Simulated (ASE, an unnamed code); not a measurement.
# A ladder of settings on (112) antiphase boundary in ZnCu (432 atoms), part 2 of 2

One fixed geometry of (112) antiphase boundary in ZnCu (432 atoms) is solved on a ladder of settings. A setting counts as converged where the r.m.s. difference of forces stays under 1 % of the r.m.s. force.

unnamed code; Kohn-Sham DFT, PBE, PAW (set soft_2), plane waves.

The cell: 216 Cu and 216 Zn. The host structure and its lattice constant were typed by rule, without a check against the phase diagram.

So far. Step 4 (Support functions low): Forces differ from the reference by 0.80 meV/Å r.m.s., 0.54 % of their size, within a tolerance of 1 %; the energy by -3.1 meV/atom. Step 5 (Γ point alone): Forces differ from the reference by 13 meV/Å r.m.s., 8.5 % of their size, far over a tolerance of 1 %; the energy by -6.3 meV/atom and the pressure by +0.093 GPa. The setting is coarser than the default on purpose.

**7. The reference in detail**

With the settings judged, the reference run is read for its physics.

Length of the force by element:

```tsv
element	coordination	atoms	mean length of the force (eV/Å)	spread	least	most
Cu	all	216	0.197	0.0834	0.0279	0.405
Zn	all	216	0.268	0.130	0.0461	0.761
```

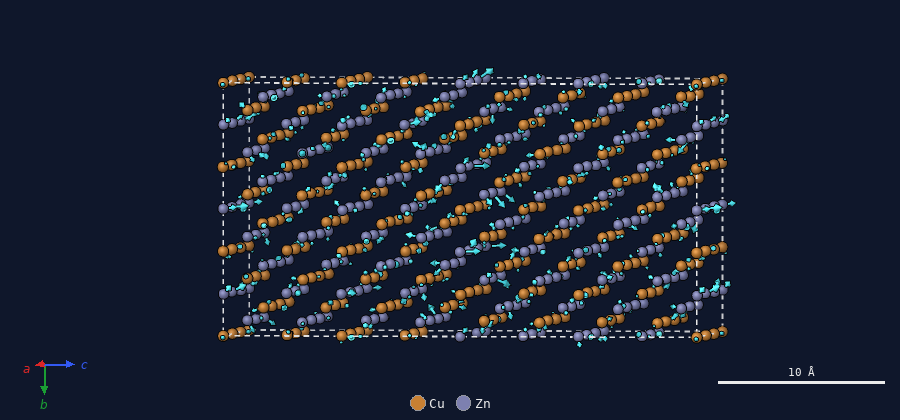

Forces as arrows; the longest in the cell is 0.761 eV/Å. Some periodic images of atoms are drawn too.

By region:

```tsv
region	atoms	mean length of the force (eV/Å)
domain 1	216	0.236
domain 2	216	0.229
```

Density of states as counts of states in windows of 1 eV (from the Fermi level), total and some projections:

```tsv
from (eV)	to (eV)	total	Zn d	Cu d	Zn s	Cu s
-14	-11	0.0	0.0	0.0	0.0	0.0
-11	-10	7.4	0.0	0.0	3.3	4.0
-10	-9	36.8	0.7	0.2	17.3	18.4
-9	-8	233.1	152.2	4.9	38.6	36.7
-8	-7	1953.2	1843.9	41.7	31.9	28.7
-7	-6	141.6	76.0	8.3	29.1	26.8
-6	-5	141.7	18.9	42.3	46.3	29.4
-5	-4	266.9	15.5	181.5	33.1	25.6
-4	-3	1227.7	27.7	1140.2	13.2	20.9
-3	-2	665.9	11.2	608.0	14.7	16.6
-2	-1	194.0	3.6	75.1	27.6	41.2
-1	0	106.3	1.6	20.8	16.8	20.3
0	1	96.4	1.1	9.8	17.0	17.1
1	2	72.0	0.8	5.2	16.1	12.0
2	3	147.3	1.6	8.5	40.4	33.9
3	4	143.8	1.0	4.4	28.1	28.3
4	5	168.0	0.9	3.3	18.5	23.2
```

The stored curve holds about 4975 of the 6696 electrons; the rest, give or take the few that broadening carries across the Fermi level, lie in deeper levels below its range.

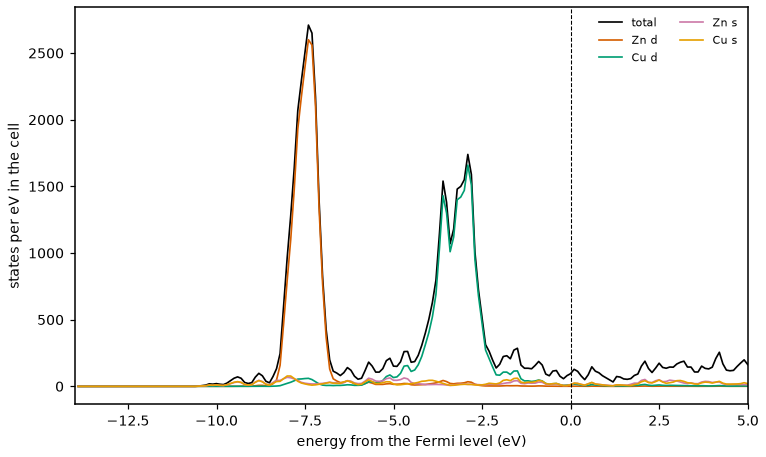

Total and projected density of states, with the broadening of the input.

Not all projections were asked for or kept, so they needn't add up to the total.

The levels nearest the highest filled one (over half full), pooled over k-points and spins:

```tsv
level less the highest filled one (eV)	occupation
-0.0189	1.61
-0.0169	1.59
-0.013	1.55
-0.006	1.49
-0.0055	1.48
0	1.43
0.0985	0.388
0.107	0.316
0.110	0.295
0.122	0.205
0.124	0.194
0.127	0.175
```

Planar average of the electrostatic potential energy along the normal, with the Fermi level as zero, after a running mean with a triangular window 4 Å wide at its base:

```tsv
height (Å)	potential energy (eV)
0.0	-8.13
1.2	-8.13
2.3	-8.11
3.5	-8.11
4.6	-8.15
5.8	-8.16
6.9	-8.16
8.1	-8.16
9.2	-8.18
10.4	-8.16
11.6	-8.10
12.7	-8.10
13.9	-8.13
14.9	-8.15
16.0	-8.14
17.2	-8.10
18.4	-8.11
19.5	-8.18
20.7	-8.18
21.8	-8.14
23.0	-8.12
24.1	-8.16
25.3	-8.18
26.4	-8.16
27.6	-8.13
28.8	-8.13
```

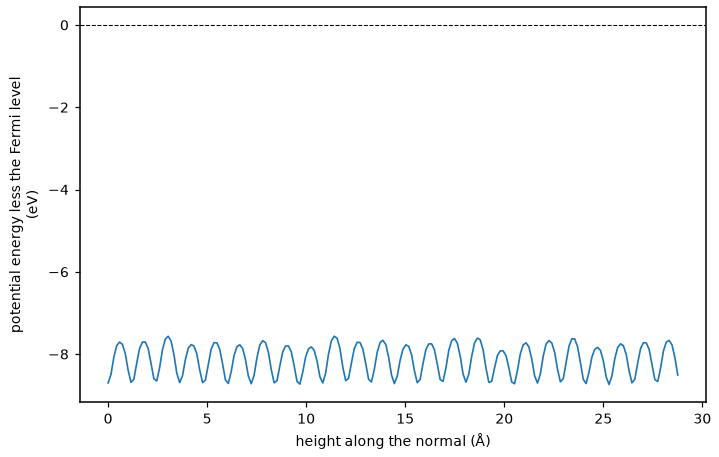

Planar average of the electrostatic potential energy; the dashed line is the Fermi level.

**8. Local order**

These statistics describe the geometry on which the runs were made.

Density 8.34 g/cm³, 12.84 Å³ an atom.

g(r), total and by pair (bins of 0.2 Å):

```tsv
r (Å)	total	Cu-Cu	Cu-Zn	Zn-Zn
2.40	0.19	0.00	0.35	0.03
2.60	6.08	1.04	11.14	1.01
2.80	0.13	0.24	0.02	0.22
3.00	3.40	6.04	0.76	6.04
3.20	0.00	0.00	0.00	0.00
3.40	0.00	0.00	0.00	0.00
3.60	0.00	0.00	0.00	0.00
3.80	0.00	0.00	0.00	0.00
4.00	0.02	0.04	0.01	0.03
4.20	3.50	6.03	0.97	6.01
4.40	0.00	0.00	0.00	0.00
4.60	0.00	0.00	0.00	0.00
4.80	3.13	1.01	5.25	1.05
5.00	2.58	1.69	3.48	1.63
5.20	0.99	1.62	0.34	1.64
5.40	0.00	0.00	0.00	0.00
5.60	0.00	0.00	0.00	0.00
5.80	0.45	0.69	0.21	0.70
6.00	0.43	0.68	0.18	0.67
6.20	0.00	0.00	0.00	0.00
6.40	2.95	1.30	4.59	1.31
6.60	2.83	4.40	1.27	4.39
6.80	0.00	0.00	0.00	0.00
7.00	0.00	0.00	0.00	0.00
7.20	2.33	3.51	1.17	3.50
7.40	0.01	0.01	0.01	0.02
7.60	2.50	1.32	3.65	1.36
7.80	0.28	0.18	0.40	0.15
```

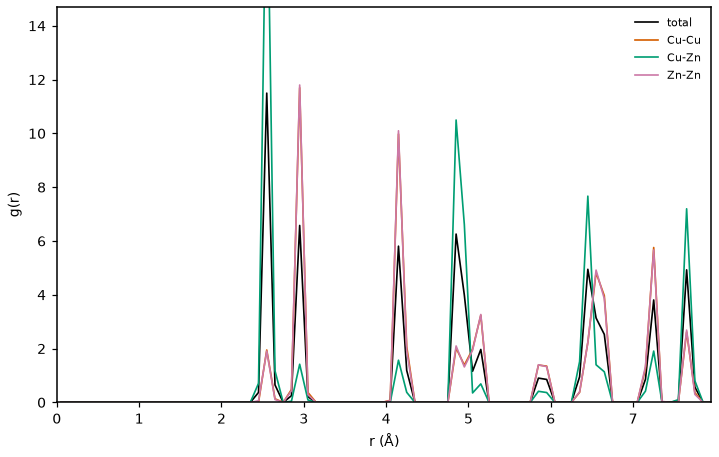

Pair distribution functions, with peaks cut at 14.

Neighbours by pair of elements; one cutoff, the widest of the pairs' first minima of g(r), serves all pairs of this metal (cutoffs were set anew for this text, so counts can differ from the run's own analysis):

```tsv
pair A-B	cutoff (Å)	bonds	mean length (Å)	spread (Å)	shortest (Å)	B about A	A about B
Cu-Cu	3.38	648	2.91	0.126	2.50	6	6
Cu-Zn	3.38	1728	2.59	0.113	2.45	8	8
Zn-Zn	3.38	648	2.91	0.127	2.47	6	6
```

How many atoms have how many bonded neighbours:

```tsv
element	mean	14
Cu	14	216
Zn	14	216
```

First main peaks of g(r), for some of the pairs, lie near 2.95 Å (Cu-Cu), 2.55 Å (Cu-Zn) and 2.95 Å (Zn-Zn). By these cutoffs all Cu atoms have 14 and all Zn atoms have 14 bonded neighbours.

The surroundings of Zn311, picked at random, nearest first, numbered as they follow in the input and with coordinates relative to it.

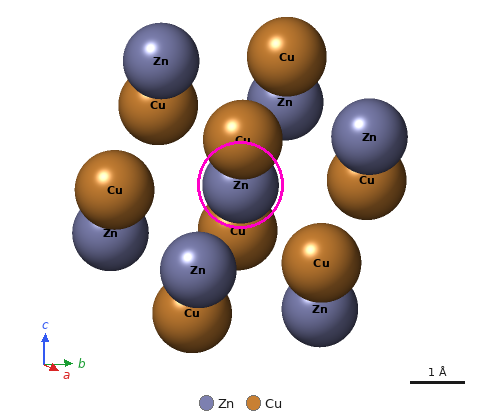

The atoms of the table, within 3.0 Å (arrows a, b, c point along x, y, z); some may hide others; the central atom is ringed.

```tsv
atom	x	y	z	distance (Å)	bonds	Fx	Fy	Fz (eV/Å)
Zn311	0.00	0.00	0.00	0.00	14	-0.157	-0.018	0.045
Cu298	2.05	0.84	-1.16	2.50	14	0.102	0.121	-0.161
Cu300	2.07	-0.86	1.23	2.56	14	0.102	0.097	-0.096
Cu312	-0.03	0.85	2.41	2.56	14	0.046	-0.081	-0.021
Cu254	0.01	-2.56	-0.02	2.56	14	-0.013	-0.003	0.055
Cu310	-0.02	2.56	0.02	2.56	14	-0.001	-0.122	-0.111
Cu266	-2.11	-0.84	1.20	2.56	14	0.025	0.013	0.001
Cu252	-0.06	-0.86	-2.42	2.57	14	0.215	0.015	0.014
Cu264	-2.09	0.85	-1.22	2.57	14	-0.033	-0.068	0.040
Zn299	2.08	-1.67	-1.22	2.93	14	-0.023	-0.144	0.026
Zn367	2.06	1.71	1.21	2.94	14	0.028	-0.250	-0.085
Zn313	-0.01	-1.70	2.40	2.94	14	-0.206	0.191	-0.295
Zn309	-0.03	1.72	-2.40	2.95	14	0.171	-0.068	0.014
Zn265	-2.09	-1.72	-1.20	2.96	14	-0.149	0.055	0.095
Zn323	-2.12	1.73	1.18	2.98	14	0.069	-0.364	-0.065
```

The column of bonds counts only the pairs Cu-Cu within 3.38 Å, Cu-Zn within 3.38 Å, Zn-Zn within 3.38 Å; other neighbours, such as metal atoms beside each other in a compound, aren't counted, and periodic images can show an atom twice.

**9. What came out**

* free energy per atom: -4972.1942 eV/atom
* density: 8.339 g/cm³
* pressure: 1.679 GPa
* r.m.s. force component: 0.1496 eV/Å
* wall time of the 4 DFT runs: 1.9 min

No finished run tests a higher cutoff or a denser k-mesh on its own, so convergence there is open, and in a cell without a clear gap sampling can be the largest error. Of the numerical variants, support functions low (0.54 %) stays within 1 % of the reference; Γ point alone (8.5 %) lies over 1 %. The change to functional revPBE moves the forces by 6.1 meV/Å r.m.s. (4.1 %). At 432 atoms the run with support functions low takes roughly 1.3 times the time of plane waves (whose run also made extra analyses, so the like-for-like ratio is larger), in 22 SCF cycles against 10. Differences between support functions and plane waves include what basis error the plane-wave run still has.

27 levels are partly filled, by over 2 % (on the run's k-points), as in a metal. Counting bonds as in the table, all Cu atoms have 14 and all Zn atoms have 14 bonded neighbours.

What to keep in mind: The geometry was built by rule, was displaced at random and isn't relaxed at this level: its force components are 0.15 eV/Å r.m.s. The pressure of 1.7 GPa belongs to a cell and atoms that aren't relaxed at this level.

Measured cost of this study's runs, whether or not they are used above (unnamed code, ZnCu, 432 atoms, cutoff 420 eV), all on 1 × NVIDIA GB200 with 32 threads of Arm Neoverse V2, shared host:

| run | level | k-mesh | wall time |
| --- | --- | --- | --- |
| SCF and DOS | PBE | 2×1×1 | 31 s |
| SCF and DOS | revPBE | 2×1×1 | 29 s |
| SCF | PBE, low-accuracy support functions | 2×1×1 | 41 s |
| SCF and DOS (altered settings) | PBE | 1×1×1 | 14 s |

[Logs are printed without paths, hosts, clocks, repeated set-up lines and the standing remarks that a program may print on its own settings, such as how far it seeks lower states.]

[Hosts, paths, dates, database ids (printed as entryN), source tags and the programs' standing remarks are cut or masked in the printed files.]
